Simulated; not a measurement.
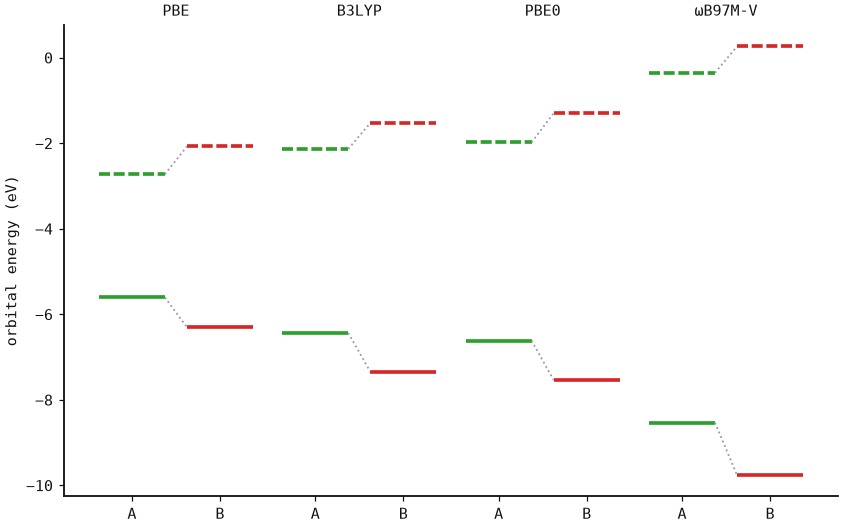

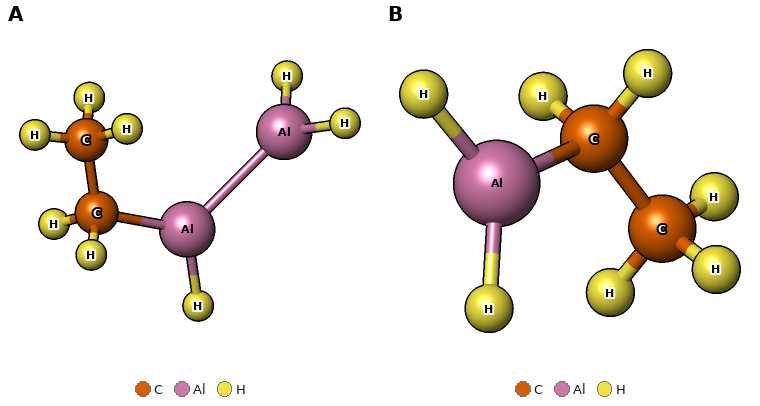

One change: A, C₂H₈Al₂ (SMILES C[CH2][AlH][AlH2]), becomes B, C₂H₇Al (SMILES C[CH2][AlH2]). AlH₂ on Al is replaced by H. HOMO (solid) and LUMO (dashed) computed in def2-TZVPP at PBE0-D4/def2-TZVP geometries, both minima by their frequencies, gas phase. Empty levels above zero depend strongly on the basis.

Q: What does the change do to HOMO and LUMO?

A: PBE: the HOMO falls by 0.69 eV, the LUMO rises by 0.65 eV, and the separation goes from 2.88 to 4.22 eV. B3LYP: the HOMO falls by 0.91 eV, the LUMO rises by 0.60 eV, and the separation goes from 4.30 to 5.81 eV. PBE0: the HOMO falls by 0.92 eV, the LUMO rises by 0.68 eV, and the separation goes from 4.64 to 6.24 eV. ωB97M-V: the HOMO falls by 1.22 eV, the LUMO rises by 0.62 eV, and the separation goes from 8.18 to 10.02 eV.

Q: Do the functionals agree on the effect?

A: They agree on the direction for both levels; the HOMO shift lies between −1.22 and −0.69 eV and the LUMO shift between 0.60 and 0.68 eV, while the separations themselves differ by up to 5.8 eV between functionals.

Note: one conformer of each flexible molecule.
